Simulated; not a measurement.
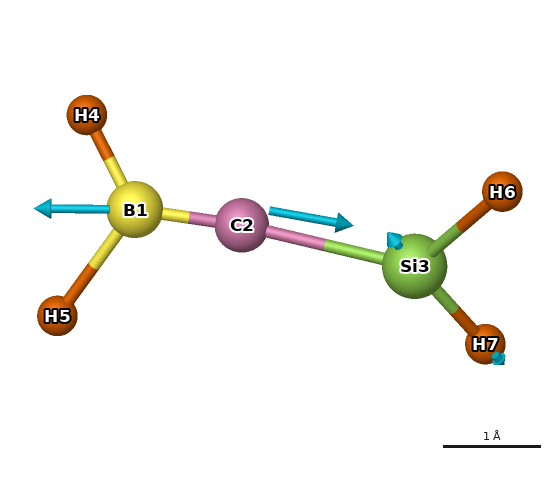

Arrows show the forces on the atoms, 0.03 Å of arrow for 1 eV/Å; forces under a tenth of the largest aren't drawn. Charge 0, doublet. Level of theory: r2SCAN-D4/def2-TZVPP.

Question: On which atom is the force largest, and how large is it?

Answer: On C2: 29.66 eV/Å.

Question: Along which bond is the force strongest?

Answer: B1–C2, now 1.119 Å: the forces push its atoms apart, so a first step downhill lengthens it.

List the force components in the frame of the picture (x right, y up, z towards the viewer), in eV/Å.

| atom | Fx | Fy | Fz |
| --- | --- | --- | --- |
| B1 | −26.16 | 0.29 | −1.53 |
| C2 | 29.18 | −5.22 | 0.91 |
| Si3 | −4.15 | 5.25 | 4.28 |
| H4 | −1.73 | 2.38 | −0.03 |
| H5 | 1.36 | 1.89 | 1.29 |
| H6 | −1.58 | −1.18 | −1.65 |
| H7 | 3.08 | −3.41 | −3.28 |

Run time: the r2SCAN-D4/def2-TZVPP run behind this (7 atoms in its input) took 6.5 s of wall time on 2 threads of Arm Neoverse V2. The host was shared with other jobs. The program was a development build.
